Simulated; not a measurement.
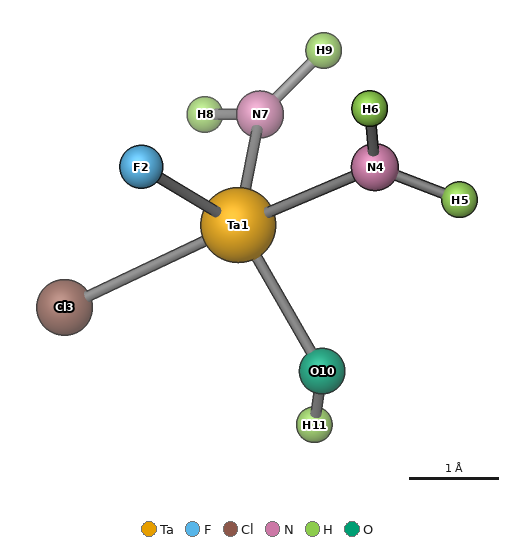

Figure 1. The structure as given in the input (ball-and-stick view, seen at a tilt; atoms are numbered from 1 in the order of the input). Sticks mark near contacts.

## Run report: TaN₂H₅ClOF, molecular dynamics (part 1 of 5)

TaN₂H₅ClOF, computed with RKS PBE/def2-SVP.

It belongs to a series of runs on one base structure; here: dynamics from the start. Figures and captions count atoms from 1; the log counts them from 0 in places.

### Input file
```yaml
crystal:
  periodic: [false, false, false]
  atoms:
    - { symbol: Ta, position_ang: [-0.020868, 0.068598, -0.041142] }
    - { symbol: F, position_ang: [1.870376, 0.330147, -0.105732] }
    - { symbol: Cl, position_ang: [0.102659, -0.016089, 2.366166] }
    - { symbol: "N", position_ang: [0.077353, -0.03713, -2.037082] }
    - { symbol: H, position_ang: [-0.610889, -0.520661, -2.626957] }
    - { symbol: H, position_ang: [0.866568, 0.276855, -2.614809] }
    - { symbol: "N", position_ang: [-1.08502, 1.729032, 0.042132] }
    - { symbol: H, position_ang: [-1.362514, 2.152628, 0.933617] }
    - { symbol: H, position_ang: [-1.411964, 2.280909, -0.754964] }
    - { symbol: O, position_ang: [-1.130529, -1.501762, -0.057872] }
    - { symbol: H, position_ang: [-1.801472, -1.747628, 0.602644] }
basis:
  gaussian: { orbitals: def2-SVP }
hamiltonian:
  xc: pbe
md:
  timestep: 0.5
  n_steps: 300
  ensemble: nve_milne
  temperature: 300.0
  initial_velocities: maxwell_boltzmann
  seed: 580166
```

Machine: 2 threads of Arm Neoverse V1, 24 GiB of memory available, shared host.

Run as:
```bash
dft run input.yaml --threads 2 --pin off --max-ram 3072MiB --backend cpu --events-out ev --progress --plain --runs-dir out
```

### Output
```
Engine: dft, aarch64-unknown-linux-gnu
Functional definition: PBE
  parameter kappa = 0.804
  parameter beta = 0.06672455060314922
  exchange = pbe_x(kappa = kappa, mu = beta*pi^2/3)
  correlation = pbe_c(beta = beta)
1424 factors; their error is unknown
mean field evaluation 1: about -21861.4097 eV, gradient 1.1e2 eV
mean field evaluation 2: about -21631.9265 eV, gradient 3.1e2 eV
mean field evaluation 4: about -21882.3964 eV, gradient 3.2e1 eV
mean field evaluation 8: about -21884.5027 eV, gradient 4.7e-1 eV
mean field evaluation 16: about -21884.4301 eV, gradient 2.1e-3 eV
mean field -21884.43006998 eV, -804.2379712722 hartree, gradient 3.2e-5 eV, S^2 0.000000; 0 other end points of the search recorded, 0 dependent functions left out
the calculation of the forces begins
reference -21884.43013694 eV, -804.2379737329 hartree; 33, 33 occupied and 98, 98 virtual orbitals, 1424 factors
md step     0: t =     0.00 fs  T =   300.0 K  F+E_penalty+E_count = -21884.43006998 eV  E_kin = 0.349002 eV  conserved = -21884.08106798 eV  (33 SCF iters)
these checks for a lower state are left out or cut short: starts, cluster_reference, orbital_swaps, neighbouring_geometries, increment
1424 factors; their error is unknown
mean field -21884.42027104 eV, -804.2376111677 hartree, gradient 1.4e-5 eV, S^2 0.000000; 0 other end points of the search recorded, 0 dependent functions left out
the calculation of the forces begins
reference -21884.42033798 eV, -804.2376136278 hartree; 33, 33 occupied and 98, 98 virtual orbitals, 1424 factors
md step     1: t =     0.50 fs  T =   291.7 K  F+E_penalty+E_count = -21884.42027104 eV  E_kin = 0.339381 eV  conserved = -21884.08089026 eV  (34 SCF iters)
[... from here on the SCF iterations and repeated set-up lines of each step are left out, up to the last step ...]
md step     2: t =     1.00 fs  T =   269.7 K  F+E_penalty+E_count = -21884.39482935 eV  E_kin = 0.313804 eV  conserved = -21884.08102575 eV  (34 SCF iters)
md step     3: t =     1.50 fs  T =   242.9 K  F+E_penalty+E_count = -21884.36371460 eV  E_kin = 0.282549 eV  conserved = -21884.08116605 eV  (34 SCF iters)
md step     4: t =     2.00 fs  T =   221.9 K  F+E_penalty+E_count = -21884.33926024 eV  E_kin = 0.258163 eV  conserved = -21884.08109693 eV  (34 SCF iters)
md step     5: t =     2.50 fs  T =   214.0 K  F+E_penalty+E_count = -21884.33001825 eV  E_kin = 0.248924 eV  conserved = -21884.08109435 eV  (33 SCF iters)
md step     6: t =     3.00 fs  T =   219.2 K  F+E_penalty+E_count = -21884.33610981 eV  E_kin = 0.255050 eV  conserved = -21884.08106030 eV  (33 SCF iters)
md step     7: t =     3.50 fs  T =   230.7 K  F+E_penalty+E_count = -21884.34953075 eV  E_kin = 0.268411 eV  conserved = -21884.08111932 eV  (33 SCF iters)
md step     8: t =     4.00 fs  T =   239.3 K  F+E_penalty+E_count = -21884.35945844 eV  E_kin = 0.278339 eV  conserved = -21884.08111916 eV  (33 SCF iters)
md step     9: t =     4.50 fs  T =   237.8 K  F+E_penalty+E_count = -21884.35763818 eV  E_kin = 0.276676 eV  conserved = -21884.08096203 eV  (33 SCF iters)
md step    10: t =     5.00 fs  T =   223.9 K  F+E_penalty+E_count = -21884.34153272 eV  E_kin = 0.260425 eV  conserved = -21884.08110752 eV  (33 SCF iters)
md step    11: t =     5.50 fs  T =   200.7 K  F+E_penalty+E_count = -21884.31454690 eV  E_kin = 0.233429 eV  conserved = -21884.08111821 eV  (33 SCF iters)
md step    12: t =     6.00 fs  T =   174.6 K  F+E_penalty+E_count = -21884.28415370 eV  E_kin = 0.203150 eV  conserved = -21884.08100393 eV  (33 SCF iters)
md step    13: t =     6.50 fs  T =   153.2 K  F+E_penalty+E_count = -21884.25930641 eV  E_kin = 0.178218 eV  conserved = -21884.08108837 eV  (33 SCF iters)
md step    14: t =     7.00 fs  T =   142.7 K  F+E_penalty+E_count = -21884.24710902 eV  E_kin = 0.166019 eV  conserved = -21884.08109033 eV  (33 SCF iters)
md step    15: t =     7.50 fs  T =   145.4 K  F+E_penalty+E_count = -21884.25022912 eV  E_kin = 0.169129 eV  conserved = -21884.08109993 eV  (33 SCF iters)
md step    16: t =     8.00 fs  T =   158.8 K  F+E_penalty+E_count = -21884.26579829 eV  E_kin = 0.184757 eV  conserved = -21884.08104147 eV  (33 SCF iters)
md step    17: t =     8.50 fs  T =   176.1 K  F+E_penalty+E_count = -21884.28596021 eV  E_kin = 0.204918 eV  conserved = -21884.08104248 eV  (33 SCF iters)
md step    18: t =     9.00 fs  T =   188.8 K  F+E_penalty+E_count = -21884.30083572 eV  E_kin = 0.219671 eV  conserved = -21884.08116517 eV  (34 SCF iters)
md step    19: t =     9.50 fs  T =   190.2 K  F+E_penalty+E_count = -21884.30232639 eV  E_kin = 0.221317 eV  conserved = -21884.08100983 eV  (34 SCF iters)
md step    20: t =    10.00 fs  T =   177.5 K  F+E_penalty+E_count = -21884.28752953 eV  E_kin = 0.206499 eV  conserved = -21884.08103050 eV  (34 SCF iters)
md step    21: t =    10.50 fs  T =   154.4 K  F+E_penalty+E_count = -21884.26073754 eV  E_kin = 0.179565 eV  conserved = -21884.08117228 eV  (34 SCF iters)
md step    22: t =    11.00 fs  T =   129.8 K  F+E_penalty+E_count = -21884.23209032 eV  E_kin = 0.151023 eV  conserved = -21884.08106686 eV  (34 SCF iters)
md step    23: t =    11.50 fs  T =   113.5 K  F+E_penalty+E_count = -21884.21315548 eV  E_kin = 0.132071 eV  conserved = -21884.08108497 eV  (33 SCF iters)
md step    24: t =    12.00 fs  T =   111.4 K  F+E_penalty+E_count = -21884.21069841 eV  E_kin = 0.129606 eV  conserved = -21884.08109244 eV  (33 SCF iters)
md step    25: t =    12.50 fs  T =   121.8 K  F+E_penalty+E_count = -21884.22281653 eV  E_kin = 0.141681 eV  conserved = -21884.08113581 eV  (33 SCF iters)
md step    26: t =    13.00 fs  T =   137.2 K  F+E_penalty+E_count = -21884.24071438 eV  E_kin = 0.159615 eV  conserved = -21884.08109958 eV  (33 SCF iters)
md step    27: t =    13.50 fs  T =   148.4 K  F+E_penalty+E_count = -21884.25366025 eV  E_kin = 0.172690 eV  conserved = -21884.08097054 eV  (33 SCF iters)
md step    28: t =    14.00 fs  T =   148.8 K  F+E_penalty+E_count = -21884.25423455 eV  E_kin = 0.173096 eV  conserved = -21884.08113892 eV  (33 SCF iters)
md step    29: t =    14.50 fs  T =   137.4 K  F+E_penalty+E_count = -21884.24095754 eV  E_kin = 0.159865 eV  conserved = -21884.08109291 eV  (33 SCF iters)
md step    30: t =    15.00 fs  T =   117.7 K  F+E_penalty+E_count = -21884.21786664 eV  E_kin = 0.136891 eV  conserved = -21884.08097535 eV  (33 SCF iters)
md step    31: t =    15.50 fs  T =    95.9 K  F+E_penalty+E_count = -21884.19265803 eV  E_kin = 0.111540 eV  conserved = -21884.08111801 eV  (33 SCF iters)
md step    32: t =    16.00 fs  T =    79.7 K  F+E_penalty+E_count = -21884.17376821 eV  E_kin = 0.092676 eV  conserved = -21884.08109235 eV  (33 SCF iters)
md step    33: t =    16.50 fs  T =    74.5 K  F+E_penalty+E_count = -21884.16768725 eV  E_kin = 0.086627 eV  conserved = -21884.08106040 eV  (33 SCF iters)
md step    34: t =    17.00 fs  T =    82.4 K  F+E_penalty+E_count = -21884.17686011 eV  E_kin = 0.095806 eV  conserved = -21884.08105438 eV  (33 SCF iters)
md step    35: t =    17.50 fs  T =   100.9 K  F+E_penalty+E_count = -21884.19850753 eV  E_kin = 0.117434 eV  conserved = -21884.08107331 eV  (33 SCF iters)
md step    36: t =    18.00 fs  T =   124.3 K  F+E_penalty+E_count = -21884.22568616 eV  E_kin = 0.144547 eV  conserved = -21884.08113910 eV  (33 SCF iters)
md step    37: t =    18.50 fs  T =   145.0 K  F+E_penalty+E_count = -21884.24963728 eV  E_kin = 0.168647 eV  conserved = -21884.08099060 eV  (33 SCF iters)
md step    38: t =    19.00 fs  T =   156.2 K  F+E_penalty+E_count = -21884.26281400 eV  E_kin = 0.181759 eV  conserved = -21884.08105522 eV  (34 SCF iters)
md step    39: t =    19.50 fs  T =   155.6 K  F+E_penalty+E_count = -21884.26215100 eV  E_kin = 0.180981 eV  conserved = -21884.08116956 eV  (34 SCF iters)
md step    40: t =    20.00 fs  T =   145.9 K  F+E_penalty+E_count = -21884.25079901 eV  E_kin = 0.169788 eV  conserved = -21884.08101122 eV  (34 SCF iters)
md step    41: t =    20.50 fs  T =   134.5 K  F+E_penalty+E_count = -21884.23758154 eV  E_kin = 0.156503 eV  conserved = -21884.08107868 eV  (34 SCF iters)
md step    42: t =    21.00 fs  T =   130.6 K  F+E_penalty+E_count = -21884.23305570 eV  E_kin = 0.151919 eV  conserved = -21884.08113701 eV  (34 SCF iters)
md step    43: t =    21.50 fs  T =   139.7 K  F+E_penalty+E_count = -21884.24365050 eV  E_kin = 0.162541 eV  conserved = -21884.08110972 eV  (34 SCF iters)
md step    44: t =    22.00 fs  T =   160.6 K  F+E_penalty+E_count = -21884.26797252 eV  E_kin = 0.186887 eV  conserved = -21884.08108552 eV  (34 SCF iters)
md step    45: t =    22.50 fs  T =   185.9 K  F+E_penalty+E_count = -21884.29724727 eV  E_kin = 0.216219 eV  conserved = -21884.08102783 eV  (33 SCF iters)
md step    46: t =    23.00 fs  T =   205.6 K  F+E_penalty+E_count = -21884.32028564 eV  E_kin = 0.239133 eV  conserved = -21884.08115288 eV  (33 SCF iters)
md step    47: t =    23.50 fs  T =   213.2 K  F+E_penalty+E_count = -21884.32913629 eV  E_kin = 0.248078 eV  conserved = -21884.08105837 eV  (33 SCF iters)
md step    48: t =    24.00 fs  T =   207.1 K  F+E_penalty+E_count = -21884.32189378 eV  E_kin = 0.240912 eV  conserved = -21884.08098211 eV  (33 SCF iters)
md step    49: t =    24.50 fs  T =   190.5 K  F+E_penalty+E_count = -21884.30271146 eV  E_kin = 0.221567 eV  conserved = -21884.08114407 eV  (33 SCF iters)
md step    50: t =    25.00 fs  T =   170.5 K  F+E_penalty+E_count = -21884.27940249 eV  E_kin = 0.198328 eV  conserved = -21884.08107435 eV  (33 SCF iters)
md step    51: t =    25.50 fs  T =   154.2 K  F+E_penalty+E_count = -21884.26038768 eV  E_kin = 0.179347 eV  conserved = -21884.08104040 eV  (33 SCF iters)
md step    52: t =    26.00 fs  T =   146.7 K  F+E_penalty+E_count = -21884.25178740 eV  E_kin = 0.170707 eV  conserved = -21884.08108010 eV  (33 SCF iters)
md step    53: t =    26.50 fs  T =   149.7 K  F+E_penalty+E_count = -21884.25524358 eV  E_kin = 0.174155 eV  conserved = -21884.08108901 eV  (33 SCF iters)
md step    54: t =    27.00 fs  T =   160.5 K  F+E_penalty+E_count = -21884.26779327 eV  E_kin = 0.186683 eV  conserved = -21884.08111003 eV  (33 SCF iters)
md step    55: t =    27.50 fs  T =   173.6 K  F+E_penalty+E_count = -21884.28298255 eV  E_kin = 0.201986 eV  conserved = -21884.08099635 eV  (33 SCF iters)
md step    56: t =    28.00 fs  T =   182.2 K  F+E_penalty+E_count = -21884.29304032 eV  E_kin = 0.211950 eV  conserved = -21884.08109082 eV  (34 SCF iters)
md step    57: t =    28.50 fs  T =   181.2 K  F+E_penalty+E_count = -21884.29197346 eV  E_kin = 0.210827 eV  conserved = -21884.08114649 eV  (34 SCF iters)
md step    58: t =    29.00 fs  T =   169.5 K  F+E_penalty+E_count = -21884.27814237 eV  E_kin = 0.197161 eV  conserved = -21884.08098172 eV  (34 SCF iters)
md step    59: t =    29.50 fs  T =   150.2 K  F+E_penalty+E_count = -21884.25586565 eV  E_kin = 0.174765 eV  conserved = -21884.08110081 eV  (34 SCF iters)
md step    60: t =    30.00 fs  T =   131.7 K  F+E_penalty+E_count = -21884.23439880 eV  E_kin = 0.153257 eV  conserved = -21884.08114181 eV  (34 SCF iters)
md step    61: t =    30.50 fs  T =   122.6 K  F+E_penalty+E_count = -21884.22370498 eV  E_kin = 0.142625 eV  conserved = -21884.08108043 eV  (34 SCF iters)
md step    62: t =    31.00 fs  T =   127.2 K  F+E_penalty+E_count = -21884.22908772 eV  E_kin = 0.147995 eV  conserved = -21884.08109301 eV  (34 SCF iters)
md step    63: t =    31.50 fs  T =   143.1 K  F+E_penalty+E_count = -21884.24751205 eV  E_kin = 0.166448 eV  conserved = -21884.08106446 eV  (34 SCF iters)
md step    64: t =    32.00 fs  T =   161.8 K  F+E_penalty+E_count = -21884.26938038 eV  E_kin = 0.188220 eV  conserved = -21884.08116042 eV  (34 SCF iters)
md step    65: t =    32.50 fs  T =   174.6 K  F+E_penalty+E_count = -21884.28416266 eV  E_kin = 0.203121 eV  conserved = -21884.08104119 eV  (33 SCF iters)
md step    66: t =    33.00 fs  T =   175.7 K  F+E_penalty+E_count = -21884.28544611 eV  E_kin = 0.204453 eV  conserved = -21884.08099348 eV  (32 SCF iters)
md step    67: t =    33.50 fs  T =   165.1 K  F+E_penalty+E_count = -21884.27327564 eV  E_kin = 0.192110 eV  conserved = -21884.08116518 eV  (33 SCF iters)
md step    68: t =    34.00 fs  T =   147.7 K  F+E_penalty+E_count = -21884.25287064 eV  E_kin = 0.171819 eV  conserved = -21884.08105172 eV  (32 SCF iters)
md step    69: t =    34.50 fs  T =   129.5 K  F+E_penalty+E_count = -21884.23167197 eV  E_kin = 0.150648 eV  conserved = -21884.08102437 eV  (33 SCF iters)
md step    70: t =    35.00 fs  T =   116.2 K  F+E_penalty+E_count = -21884.21625151 eV  E_kin = 0.135143 eV  conserved = -21884.08110806 eV  (32 SCF iters)
md step    71: t =    35.50 fs  T =   110.9 K  F+E_penalty+E_count = -21884.21004817 eV  E_kin = 0.128959 eV  conserved = -21884.08108907 eV  (32 SCF iters)
md step    72: t =    36.00 fs  T =   113.4 K  F+E_penalty+E_count = -21884.21297659 eV  E_kin = 0.131901 eV  conserved = -21884.08107606 eV  (32 SCF iters)
md step    73: t =    36.50 fs  T =   121.0 K  F+E_penalty+E_count = -21884.22177887 eV  E_kin = 0.140765 eV  conserved = -21884.08101347 eV  (32 SCF iters)
md step    74: t =    37.00 fs  T =   128.9 K  F+E_penalty+E_count = -21884.23102205 eV  E_kin = 0.149906 eV  conserved = -21884.08111601 eV  (32 SCF iters)
md step    75: t =    37.50 fs  T =   132.2 K  F+E_penalty+E_count = -21884.23492166 eV  E_kin = 0.153806 eV  conserved = -21884.08111527 eV  (32 SCF iters)
md step    76: t =    38.00 fs  T =   127.4 K  F+E_penalty+E_count = -21884.22914941 eV  E_kin = 0.148185 eV  conserved = -21884.08096460 eV  (32 SCF iters)
md step    77: t =    38.50 fs  T =   113.3 K  F+E_penalty+E_count = -21884.21292819 eV  E_kin = 0.131804 eV  conserved = -21884.08112407 eV  (32 SCF iters)
md step    78: t =    39.00 fs  T =    93.9 K  F+E_penalty+E_count = -21884.19038023 eV  E_kin = 0.109248 eV  conserved = -21884.08113180 eV  (33 SCF iters)
md step    79: t =    39.50 fs  T =    76.2 K  F+E_penalty+E_count = -21884.16972994 eV  E_kin = 0.088703 eV  conserved = -21884.08102689 eV  (32 SCF iters)
md step    80: t =    40.00 fs  T =    67.8 K  F+E_penalty+E_count = -21884.16001759 eV  E_kin = 0.078912 eV  conserved = -21884.08110573 eV  (32 SCF iters)
md step    81: t =    40.50 fs  T =    72.9 K  F+E_penalty+E_count = -21884.16594179 eV  E_kin = 0.084834 eV  conserved = -21884.08110755 eV  (33 SCF iters)
md step    82: t =    41.00 fs  T =    89.3 K  F+E_penalty+E_count = -21884.18496506 eV  E_kin = 0.103837 eV  conserved = -21884.08112849 eV  (32 SCF iters)
md step    83: t =    41.50 fs  T =   109.8 K  F+E_penalty+E_count = -21884.20878242 eV  E_kin = 0.127749 eV  conserved = -21884.08103390 eV  (32 SCF iters)
md step    84: t =    42.00 fs  T =   126.2 K  F+E_penalty+E_count = -21884.22783570 eV  E_kin = 0.146792 eV  conserved = -21884.08104336 eV  (32 SCF iters)
md step    85: t =    42.50 fs  T =   133.4 K  F+E_penalty+E_count = -21884.23636800 eV  E_kin = 0.155211 eV  conserved = -21884.08115689 eV  (32 SCF iters)
md step    86: t =    43.00 fs  T =   131.9 K  F+E_penalty+E_count = -21884.23441116 eV  E_kin = 0.153401 eV  conserved = -21884.08100996 eV  (32 SCF iters)
md step    87: t =    43.50 fs  T =   125.2 K  F+E_penalty+E_count = -21884.22668793 eV  E_kin = 0.145643 eV  conserved = -21884.08104448 eV  (32 SCF iters)
md step    88: t =    44.00 fs  T =   119.2 K  F+E_penalty+E_count = -21884.21975715 eV  E_kin = 0.138628 eV  conserved = -21884.08112929 eV  (32 SCF iters)
md step    89: t =    44.50 fs  T =   118.5 K  F+E_penalty+E_count = -21884.21888111 eV  E_kin = 0.137823 eV  conserved = -21884.08105783 eV  (32 SCF iters)
md step    90: t =    45.00 fs  T =   124.9 K  F+E_penalty+E_count = -21884.22641268 eV  E_kin = 0.145342 eV  conserved = -21884.08107097 eV  (33 SCF iters)
md step    91: t =    45.50 fs  T =   137.7 K  F+E_penalty+E_count = -21884.24128615 eV  E_kin = 0.160241 eV  conserved = -21884.08104535 eV  (33 SCF iters)
md step    92: t =    46.00 fs  T =   153.4 K  F+E_penalty+E_count = -21884.25961871 eV  E_kin = 0.178510 eV  conserved = -21884.08110841 eV  (32 SCF iters)
md step    93: t =    46.50 fs  T =   167.7 K  F+E_penalty+E_count = -21884.27614463 eV  E_kin = 0.195053 eV  conserved = -21884.08109122 eV  (34 SCF iters)
md step    94: t =    47.00 fs  T =   175.8 K  F+E_penalty+E_count = -21884.28547128 eV  E_kin = 0.204491 eV  conserved = -21884.08098019 eV  (33 SCF iters)
md step    95: t =    47.50 fs  T =   174.2 K  F+E_penalty+E_count = -21884.28384453 eV  E_kin = 0.202709 eV  conserved = -21884.08113591 eV  (33 SCF iters)
md step    96: t =    48.00 fs  T =   163.3 K  F+E_penalty+E_count = -21884.27104513 eV  E_kin = 0.189937 eV  conserved = -21884.08110815 eV  (33 SCF iters)
md step    97: t =    48.50 fs  T =   146.5 K  F+E_penalty+E_count = -21884.25139397 eV  E_kin = 0.170388 eV  conserved = -21884.08100629 eV  (33 SCF iters)
md step    98: t =    49.00 fs  T =   130.5 K  F+E_penalty+E_count = -21884.23298596 eV  E_kin = 0.151862 eV  conserved = -21884.08112361 eV  (33 SCF iters)
md step    99: t =    49.50 fs  T =   122.8 K  F+E_penalty+E_count = -21884.22393548 eV  E_kin = 0.142816 eV  conserved = -21884.08111990 eV  (33 SCF iters)
md step   100: t =    50.00 fs  T =   126.1 K  F+E_penalty+E_count = -21884.22784965 eV  E_kin = 0.146743 eV  conserved = -21884.08110620 eV  (33 SCF iters)
md step   101: t =    50.50 fs  T =   137.9 K  F+E_penalty+E_count = -21884.24144844 eV  E_kin = 0.160402 eV  conserved = -21884.08104606 eV  (33 SCF iters)
md step   102: t =    51.00 fs  T =   150.6 K  F+E_penalty+E_count = -21884.25625039 eV  E_kin = 0.175166 eV  conserved = -21884.08108440 eV  (33 SCF iters)
md step   103: t =    51.50 fs  T =   157.2 K  F+E_penalty+E_count = -21884.26398939 eV  E_kin = 0.182837 eV  conserved = -21884.08115243 eV  (33 SCF iters)
md step   104: t =    52.00 fs  T =   154.9 K  F+E_penalty+E_count = -21884.26117768 eV  E_kin = 0.180188 eV  conserved = -21884.08099017 eV  (33 SCF iters)
md step   105: t =    52.50 fs  T =   145.5 K  F+E_penalty+E_count = -21884.25038857 eV  E_kin = 0.169321 eV  conserved = -21884.08106738 eV  (33 SCF iters)
md step   106: t =    53.00 fs  T =   135.0 K  F+E_penalty+E_count = -21884.23815781 eV  E_kin = 0.157008 eV  conserved = -21884.08115023 eV  (33 SCF iters)
md step   107: t =    53.50 fs  T =   129.0 K  F+E_penalty+E_count = -21884.23106790 eV  E_kin = 0.150027 eV  conserved = -21884.08104082 eV  (32 SCF iters)
md step   108: t =    54.00 fs  T =   130.5 K  F+E_penalty+E_count = -21884.23285900 eV  E_kin = 0.151791 eV  conserved = -21884.08106802 eV  (32 SCF iters)
md step   109: t =    54.50 fs  T =   139.5 K  F+E_penalty+E_count = -21884.24333186 eV  E_kin = 0.162248 eV  conserved = -21884.08108358 eV  (32 SCF iters)
md step   110: t =    55.00 fs  T =   153.2 K  F+E_penalty+E_count = -21884.25930642 eV  E_kin = 0.178202 eV  conserved = -21884.08110449 eV  (33 SCF iters)
md step   111: t =    55.50 fs  T =   167.9 K  F+E_penalty+E_count = -21884.27643712 eV  E_kin = 0.195382 eV  conserved = -21884.08105537 eV  (32 SCF iters)
md step   112: t =    56.00 fs  T =   179.8 K  F+E_penalty+E_count = -21884.29022776 eV  E_kin = 0.209213 eV  conserved = -21884.08101454 eV  (32 SCF iters)
md step   113: t =    56.50 fs  T =   185.5 K  F+E_penalty+E_count = -21884.29697315 eV  E_kin = 0.215824 eV  conserved = -21884.08114934 eV  (33 SCF iters)
md step   114: t =    57.00 fs  T =   183.7 K  F+E_penalty+E_count = -21884.29479172 eV  E_kin = 0.213732 eV  conserved = -21884.08105994 eV  (33 SCF iters)
md step   115: t =    57.50 fs  T =   175.0 K  F+E_penalty+E_count = -21884.28461145 eV  E_kin = 0.203601 eV  conserved = -21884.08101039 eV  (33 SCF iters)
md step   116: t =    58.00 fs  T =   163.0 K  F+E_penalty+E_count = -21884.27074767 eV  E_kin = 0.189606 eV  conserved = -21884.08114190 eV  (33 SCF iters)
md step   117: t =    58.50 fs  T =   153.4 K  F+E_penalty+E_count = -21884.25949730 eV  E_kin = 0.178411 eV  conserved = -21884.08108672 eV  (33 SCF iters)
md step   118: t =    59.00 fs  T =   150.5 K  F+E_penalty+E_count = -21884.25614659 eV  E_kin = 0.175066 eV  conserved = -21884.08108077 eV  (33 SCF iters)
```

Cost: the PBE/def2-SVP dynamics run behind this (11 atoms in its input) took 18 min of wall time on 2 threads of Arm Neoverse V1. The machine was shared, and the program was a development build.
